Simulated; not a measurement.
# YCoO3: a trial structure relaxed

Aim: relax YCoO3 from this start, tetragonal perovskite type (P4mm, No. 99), and see where it ends.

Method: DFT PBE, scalar-relativistic, plane waves, PAW.

## (1) Starting point

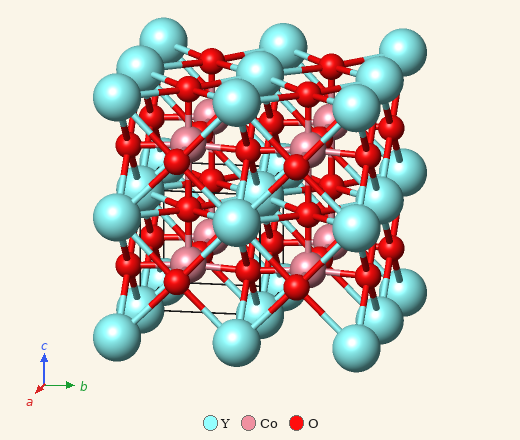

Start, viewed slightly off an axis; yttrium teal, cobalt pink, oxygen red. 2×2×2 cells are drawn. Atoms on the faces are drawn again on the opposite ones.

Structure file:

```
CELL_PARAMETERS angstrom
3.61298 0.00000 0.00000
0.00000 3.61298 0.00000
0.00000 0.00000 3.65826
ATOMIC_POSITIONS crystal
Y 0.00000 0.00000 0.00000
Co 0.50000 0.50000 0.51500
O 0.50000 0.50000 0.97500
O 0.00000 0.50000 0.48500
O 0.50000 0.00000 0.48500
```

## (2) Quick check of gap, pressure and forces

input.yaml

```yaml
crystal:
  lattice:
    - [3.6129796512, 0.0, 0.0]
    - [0.0, 3.6129796512, 0.0]
    - [0.0, 0.0, 3.6582550854]
  atoms:
    - { symbol: "Y", position: [0.0, 0.0, 0.0] }
    - { symbol: Co, position: [0.5, 0.5, 0.515], spin: 3.0 }
    - { symbol: O, position: [0.5, 0.5, 0.975] }
    - { symbol: O, position: [0.0, 0.5, 0.485] }
    - { symbol: O, position: [0.5, 0.0, 0.485] }
basis:
  ecutwfc: 420
kpoints:
  mp_grid: { grid: [6, 6, 6] }
hamiltonian:
  xc: pbe
scf:
  occupations: { method: gaussian, width: 0.1 }
  lower_state_search: "off"
output:
  forces: true
  stress: true
  eigenvalues: true
  populations: true
magnetization:
  spin_polarized: true
```

Launch:

```bash
$ dft run input.yaml --threads 1 --pin off --max-ram 2560MiB --backend cpu --events-out ev --progress --plain --runs-dir out
```

The log of the run, cut to the lines that bear on the results:

```text
[...]
SCF converged after 24 iterations
Magnetization: -0.0000 μB (23.0000 up, 23.0000 down)
Absolute magnetization: 0.0000 μB (∫|ρ↑−ρ↓|, with the PAW one-centre terms)
Spin contamination: 0.0000 ħ² per cell (⟨S²⟩ above its minimum at these occupations)
Per-site moments (μB) at R_I (Å): [(-8.236929038572927e-8, 1.0444791401626037), (-1.4432537175116207e-5, 0.6941539024546499), (-2.0365367097872492e-8, 0.6941539024546499), (2.2236361014254025e-7, 0.7465509328900343), (2.2236361026262977e-7, 0.7465509328900343)]
Free energy (F): -10679.453926 eV
[...]
E sigma→0 (E₀):  -10679.448194 eV
Entropy (-TS):   -0.011465 eV (-2.293 meV/atom)
Fermi energy:    15.230265 eV
[...]
  atom   2  Co    -0.00000000     0.00000000    -3.06023094
  atom   3  O      0.00000000     0.00000000     3.56334505
  atom   4  O      0.00000000     0.00000000    -0.39792037
  atom   5  O      0.00000000     0.00000000    -0.39792037
[...]
--- Stress (GPa, compression-positive) ---
       20.173500       0.000000       0.000000
        0.000000      20.173500       0.000000
       -0.000000       0.000000      26.437852
  P = ⅓ Tr σ = 22.2616 GPa (222.616 kbar)
--- Band table (eV; the first three rows and the last of 80) ---
[...]
--- Löwdin populations: 5 sites ---
  site symbol       q [e]    m [muB]
     0      Y      9.9143    -0.0000
     1     Co     15.8764    -0.0000
     2      O      6.6722    -0.0000
     3      O      6.6857    -0.0000
     4      O      6.6857    -0.0000
  spilling = 0.003601 (of n_electrons = 46.000000)
```

It took 40 s on 1 thread of Arm Neoverse V1, shared host; peak memory 0.4 GiB.

Per atom:

```csv
atom,Löwdin electrons
Y1,9.91
Co2,15.88
O3,6.67
O4,6.69
O5,6.69
```

The Löwdin counts miss 0.17 of the 46 electrons, which the atomic orbitals do not span, so they are no charges.

The probe gives pressure 22.3 GPa, largest force 3.56 eV/Å, gap on this mesh none (metal). With stress or forces this large, a rough relaxation on a coarse mesh goes ahead of the careful one.

(Part 1 of 3 ends here.)
